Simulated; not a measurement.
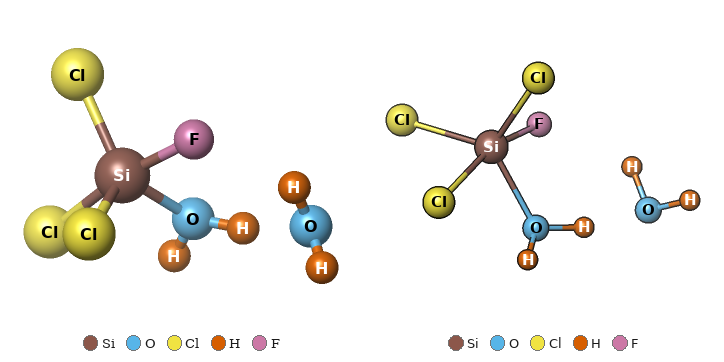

The picture comes from a calculation with the program.

The same structure drawn twice, from different directions.

> Count the atoms of each element.

Cl3FH4O2Si, 11 atoms: 3 chlorine, 1 fluorine, 4 hydrogen, 2 oxygen and 1 silicon. Judged by distances it falls into 2 fragments: Cl3FH2OSi, H2O.

> What is the point group of this geometry?

C1.

> How many bonds of each kind are drawn?

4 O–H, 3 Cl–Si, 1 O–Si, 1 F–Si. Sticks follow a distance rule.

Timing: the PBE0-D4/def2-TZVP run behind this (11 atoms in its input) took 28 s on one NVIDIA H100 GPU, with 5 threads of AMD EPYC 7R13. The host and GPU were shared with other jobs. The program was a development build.
